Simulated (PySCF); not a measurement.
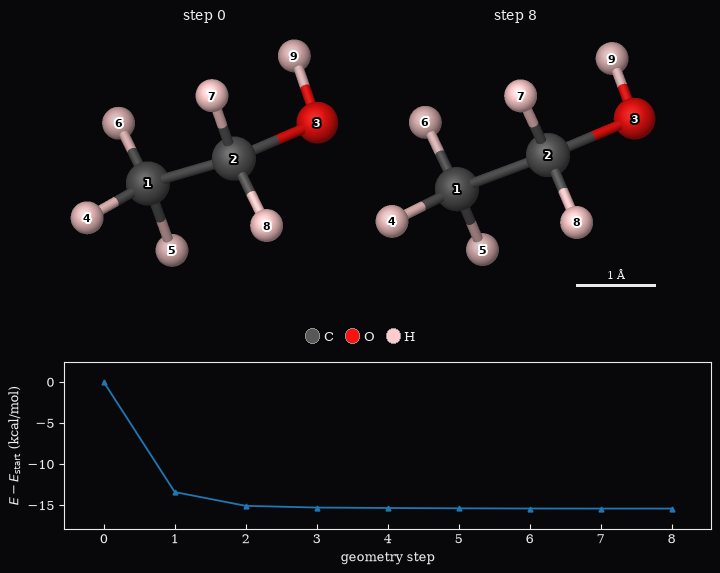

First and last geometry of a relaxation of C$_{2}$H$_{6}$O, with the history of the run. Style: ball-and-stick. Shown from a free direction.

The start comes from MMFF94s. Its atoms were then displaced at random by about 0.03 Å.

Level of theory: PBE0-D3(BJ)/def2-SVP geometry optimisation, gas phase in PySCF. 

Read the history and describe the run.

Answer. It converged. The energy falls by 15.4 kcal/mol in 8 geometry steps. The largest moves after the best rigid fit, 0.10 Å, are those of H4 and H9. Largest moves by element: H 0.10 Å, O 0.10 Å, C 0.09 Å. Some distances before and after: O3–H9 1.060 → 0.963 Å, C1–C2 1.436 → 1.517 Å, C1–H4 1.029 → 1.101 Å, C1–H5 1.170 → 1.101 Å. Among the angles between lasting bonds that change: C2–C1–H6 118.5° → 111.1°, H4–C1–H5 102.0° → 108.5°, C1–C2–H8 115.2° → 109.8°. Cost: 8.6 s on 1 thread of Arm Neoverse V2, on a shared host.
